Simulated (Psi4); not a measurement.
## Single-point calculation, with input and output: AlH2SOF

AlH2SOF, SMILES [OH][Al]([F])[SH], computed with TPSSh/cc-pVTZ, RKS (Psi4 1.11).

The geometry comes from this level: PBE0-D4/def2-TZVP.

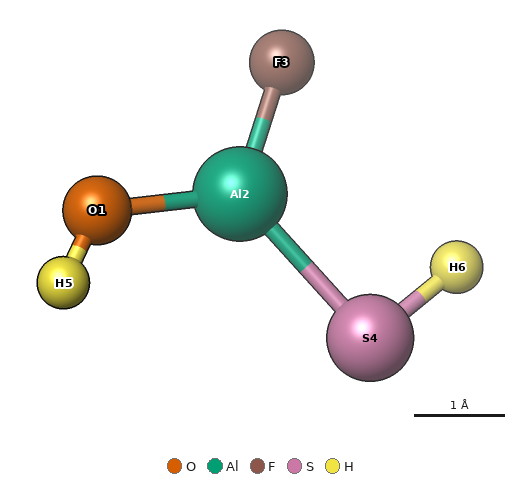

**Figure 1.** The structure (ball-and-stick view, seen at a tilt; atoms are numbered from 1 in the order of the input). Sticks mark near contacts. Bond lengths as drawn: Al–F 1.64 Å, Al–O 1.68 Å, Al–S 2.17 Å, H–O 0.95 Å and H–S 1.34 Å.

Key numbers

| quantity | value |
| --- | --- |
| outcome | converged |
| total energy | −817.190999 hartree |
| basis functions | 156 |
| HOMO | −7.35 eV |
| LUMO | −1.03 eV |
| dipole moment | 1.49 D |
| hardware | 1 thread of Intel Xeon (Sapphire Rapids), 16 GiB of memory available, shared host |
| wall time | 22 s |
| peak memory | 0.86 GiB |

Input (job.py)
```python
import psi4

psi4.set_memory(1600000000)
psi4.set_num_threads(1)
psi4.core.set_output_file('run.log', False)

geom = psi4.geometry("""
O      1.399600    -0.456300    -1.028900
Al     0.238600    -0.260800     0.168100
F      0.421300    -1.101000     1.565700
S     -1.478600     1.043100    -0.050300
H      1.392200    -0.019300    -1.877900
H     -1.931000     0.730400     1.177100
symmetry c1
""")

psi4.set_options({
    'basis': 'cc-pVTZ',
    'scf_type': 'df',
    'guess': 'core',
})

energy_value, wavefunction = psi4.energy('tpssh', molecule=geom, return_wfn=True)
print('E =', round(energy_value, 9))
```

Launched with:
```bash
python job.py
```

Output
```
=> Loading Basis Set <=

    Name: CC-PVTZ
    Role: ORBITAL
    Keyword: BASIS

         ---------------------------------------------------------
                                   SCF
                              RKS Reference
                        1 Threads,   1525 MiB Core
         ---------------------------------------------------------

  ==> Geometry <==

    Molecular point group: c1
    Full point group: C1

    Geometry (in Angstrom), charge = 0, multiplicity = 1:

       Center              X                  Y                   Z               Mass
    ------------   -----------------  -----------------  -----------------  -----------------
         O            1.514109384793    -0.443943361824    -1.190522897590    15.994914619570
         AL           0.353109384793    -0.248443361824     0.006477102410    26.981538530000
         F            0.535809384793    -1.088643361824     1.404077102410    18.998403162730
         S           -1.364090615207     1.055456638176    -0.211922897590    31.972071174400
         H            1.506709384793    -0.006943361824    -2.039522897590     1.007825032230
         H           -1.816490615207     0.742756638176     1.015477102410     1.007825032230

  Running in c1 symmetry.

  Rotational constants: A =      0.21657  B =      0.10339  C =      0.06998 [cm^-1]
  Rotational constants: A =   6492.66815  B =   3099.47357  C =   2097.95207 [MHz]
  Nuclear repulsion =  200.495830634906071

  Charge       = 0
  Multiplicity = 1
  Electrons    = 48
  Nalpha       = 24
  Nbeta        = 24

  ==> Algorithm <==

  SCF Algorithm Type is DF.
  DIIS enabled.
  MOM disabled.
  Fractional occupation disabled.
  Guess Type is CORE.
  Energy threshold   = 1.00e-06
  Density threshold  = 1.00e-06
  Integral threshold = 1.00e-12

  ==> Primary Basis <==

  Basis Set: CC-PVTZ
    Blend: CC-PVTZ
    Number of shells: 56
    Number of basis functions: 156
    Number of Cartesian functions: 178
    Spherical Harmonics?: true
    Max angular momentum: 3

  ==> DFT Potential <==

   => LibXC <=

    Version 7.1.2

   => Composite Functional: TPSSH <=

    TPSSh Hyb-GGA Exchange-Correlation Functional

    Deriv               =              1
    GGA                 =           TRUE
    Meta                =           TRUE

    Exchange Hybrid     =           TRUE
    MP2 Hybrid          =          FALSE

   => Exchange Functionals <=

    0.9000   Tao, Perdew, Staroverov & Scuseria

   => Exact (HF) Exchange <=

    0.1000               HF

   => Correlation Functionals <=

    1.0000   Tao, Perdew, Staroverov & Scuseria

   => LibXC Density Thresholds  <==

    XC_HYB_MGGA_XC_TPSSH:  1.00E-15

   => Molecular Quadrature <=

    Radial Scheme          =       TREUTLER
    Pruning Scheme         =           NONE
    Nuclear Scheme         =       TREUTLER

    Blocking Scheme        =         OCTREE
    BS radius alpha        =              1
    Pruning alpha          =              1
    Radial Points          =             75
    Spherical Points       =            302
    Total Points           =         130628
    Total Blocks           =           1032
    Max Points             =            256
    Max Functions          =            156
    Weights Tolerance      =       1.00E-15

   => Loading Basis Set <=

    Name: (CC-PVTZ AUX)
    Role: JKFIT
    Keyword: DF_BASIS_SCF

  ==> Integral Setup <==

  DFHelper Memory: AOs need 0.087 GiB; user supplied 0.087 GiB.
  SCF_SUBTYPE=INCORE selected. In-core MEM_DF algorithm will be used.
  Using in-core AOs.

  ==> MemDFJK: Density-Fitted J/K Matrices <==

    J tasked:                   Yes
    K tasked:                   Yes
    wK tasked:                   No
    Memory [MiB]:                89
    Algorithm:                 Core
    Schwarz Cutoff:           1E-12
    Mask sparsity (%):       3.6900
    Fitting Condition:        1E-10

   => Auxiliary Basis Set <=

  Basis Set: (CC-PVTZ AUX)
    Blend: CC-PVTZ-JKFIT
    Number of shells: 144
    Number of basis functions: 460
    Number of Cartesian functions: 552
    Spherical Harmonics?: true
    Max angular momentum: 4

  Cached 50.0% of DFT collocation blocks in 0.553 [GiB].

  Minimum eigenvalue in the overlap matrix is 1.5974891675E-03.
  Reciprocal condition number of the overlap matrix is 3.1358180063E-04.
    Using symmetric orthogonalization.

  ==> Pre-Iterations <==

  SCF Guess: Core (One-Electron) Hamiltonian.

   -------------------------------------------------------
    Irrep   Nso     Nmo     Nalpha   Nbeta   Ndocc  Nsocc
   -------------------------------------------------------
     A        156     156      24      24      24       0
   -------------------------------------------------------
    Total     156     156      24      24      24       0
   -------------------------------------------------------

  ==> Iterations <==

                           Total Energy        Delta E     RMS |[F,P]|

   @DF-RKS iter   1:  -751.72890845251527   -7.51729e+02   7.33348e-02 DIIS/ADIIS
   @DF-RKS iter   2:  -609.62399839932118    1.42105e+02   1.14810e-01 ADIIS
   @DF-RKS iter   3:  -807.13314503802815   -1.97509e+02   2.97959e-02 DIIS/ADIIS
   @DF-RKS iter   4:  -813.83661528306106   -6.70347e+00   2.03743e-02 DIIS/ADIIS
   @DF-RKS iter   5:  -816.50154796331401   -2.66493e+00   8.42294e-03 DIIS/ADIIS
   @DF-RKS iter   6:  -816.98060026933695   -4.79052e-01   5.03079e-03 DIIS/ADIIS
   @DF-RKS iter   7:  -817.17082962410211   -1.90229e-01   1.58107e-03 DIIS/ADIIS
   @DF-RKS iter   8:  -817.18939495806092   -1.85653e-02   3.73525e-04 DIIS/ADIIS
   @DF-RKS iter   9:  -817.19091399522415   -1.51904e-03   7.37388e-05 DIIS
   @DF-RKS iter  10:  -817.19098260484327   -6.86096e-05   3.58494e-05 DIIS
   @DF-RKS iter  11:  -817.19099819505414   -1.55902e-05   7.64434e-06 DIIS
   @DF-RKS iter  12:  -817.19099872262143   -5.27567e-07   1.70200e-06 DIIS
   @DF-RKS iter  13:  -817.19099874829317   -2.56717e-08   6.75244e-07 DIIS
  Energy and wave function converged.

  ==> Post-Iterations <==

   Electrons on quadrature grid:
      Ntotal   =   48.0000209934 ; deviation = 2.099e-05

    Orbital Energies [Eh]
    ---------------------

    Doubly Occupied:

       1A    -88.745762     2A    -55.953522     3A    -24.568774
       4A    -19.054751     5A     -7.873331     6A     -5.823897
       7A     -5.819975     8A     -5.816939     9A     -4.111594
      10A     -2.659047    11A     -2.653565    12A     -2.652350
      13A     -1.127585    14A     -0.970702    15A     -0.712482
      16A     -0.503890    17A     -0.434227    18A     -0.412147
      19A     -0.390908    20A     -0.388362    21A     -0.344989
      22A     -0.322929    23A     -0.313573    24A     -0.270206

    Virtual:

      25A     -0.037788    26A     -0.006687    27A     -0.000852
      28A      0.038753    29A      0.077921    30A      0.095791
      31A      0.140451    32A      0.156573    33A      0.179473
      34A      0.179825    35A      0.196777    36A      0.216946
      37A      0.226816    38A      0.244998    39A      0.312290
      40A      0.319413    41A      0.354727    42A      0.374857
      43A      0.403090    44A      0.428395    45A      0.445501
      46A      0.484055    47A      0.484755    48A      0.505551
      49A      0.603424    50A      0.609647    51A      0.636119
      52A      0.674252    53A      0.690153    54A      0.694891
      55A      0.723696    56A      0.725276    57A      0.766488
      58A      0.806586    59A      0.816192    60A      0.838668
      61A      0.872698    62A      0.876181    63A      0.884098
      64A      0.907751    65A      0.926640    66A      0.940171
      67A      0.987899    68A      0.996988    69A      1.034277
      70A      1.083765    71A      1.158964    72A      1.190393
      73A      1.256306    74A      1.314420    75A      1.415987
      76A      1.530424    77A      1.548815    78A      1.607177
      79A      1.619217    80A      1.650016    81A      1.693137
      82A      1.703598    83A      1.754353    84A      1.798862
      85A      1.853022    86A      1.872647    87A      1.897826
      88A      1.917159    89A      1.938851    90A      1.944543
      91A      1.984161    92A      2.016185    93A      2.066547
      94A      2.103980    95A      2.108865    96A      2.200881
      97A      2.206230    98A      2.310779    99A      2.374088
     100A      2.386666   101A      2.518977   102A      2.535276
     103A      2.606979   104A      2.708240   105A      2.850172
     106A      2.871911   107A      3.195335   108A      3.254992
     109A      3.277504   110A      3.333463   111A      3.381177
     112A      3.507986   113A      3.727821   114A      3.768298
     115A      3.794705   116A      3.845733   117A      3.894136
     118A      3.946954   119A      3.990288   120A      4.031110
     121A      4.128585   122A      4.174847   123A      4.329898
     124A      4.362101   125A      4.582822   126A      4.666809
     127A      4.809296   128A      4.961528   129A      5.012003
     130A      5.192953   131A      5.209320   132A      5.466851
     133A      5.488312   134A      5.541348   135A      6.411256
     136A      6.499872   137A      6.544946   138A      6.600503
     139A      6.712318   140A      6.725916   141A      6.925748
     142A      6.930484   143A      6.933993   144A      6.935720
     145A      6.937342   146A      6.947539   147A      6.960738
     148A      7.095826   149A      7.291158   150A      8.332396
     151A      8.370045   152A      8.542989   153A      8.616540
     154A      8.685754   155A     11.169258   156A     11.413208

    Final Occupation by Irrep:
              A
    DOCC [    24 ]
    NA   [    24 ]
    NB   [    24 ]

  @DF-RKS Final Energy:  -817.19099874829317

   => Energetics <=

    Nuclear Repulsion Energy =            200.4958306349060706
    One-Electron Energy =               -1531.9224539944470962
    Two-Electron Energy =                 572.3339759221728400
    DFT Exchange-Correlation Energy =     -58.0983513109249827
    Empirical Dispersion Energy =           0.0000000000000000
    VV10 Nonlocal Energy =                  0.0000000000000000
    Total Energy =                       -817.1909987482931683

Computation Completed

Properties will be evaluated at   0.000000,   0.000000,   0.000000 [a0]

Properties computed using the SCF density matrix

 Multipole Moments:

 ------------------------------------------------------------------------------------
     Multipole            Electronic (a.u.)      Nuclear  (a.u.)        Total (a.u.)
 ------------------------------------------------------------------------------------

 L = 1.  Multiply by 2.5417464519 to convert [e a0] to [Debye]
 Dipole X            :          1.0046639           -1.1520706           -0.1474067
 Dipole Y            :         -1.6381768            1.9729093            0.3347325
 Dipole Z            :          1.8452434           -2.3018737           -0.4566303
 Magnitude           :                                                    0.5850520

 ------------------------------------------------------------------------------------

	total time  =         21 seconds =       0.35 minutes
```

Standard output
```
E = -817.190998748
```

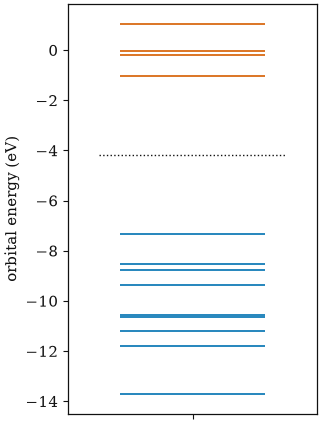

**Figure 2.** Orbital energies near the frontier; the dotted line parts filled from empty levels, and levels within 0.02 eV of each other stand side by side. Highest filled −7.35 eV, lowest empty −1.03 eV, 6.32 eV apart.
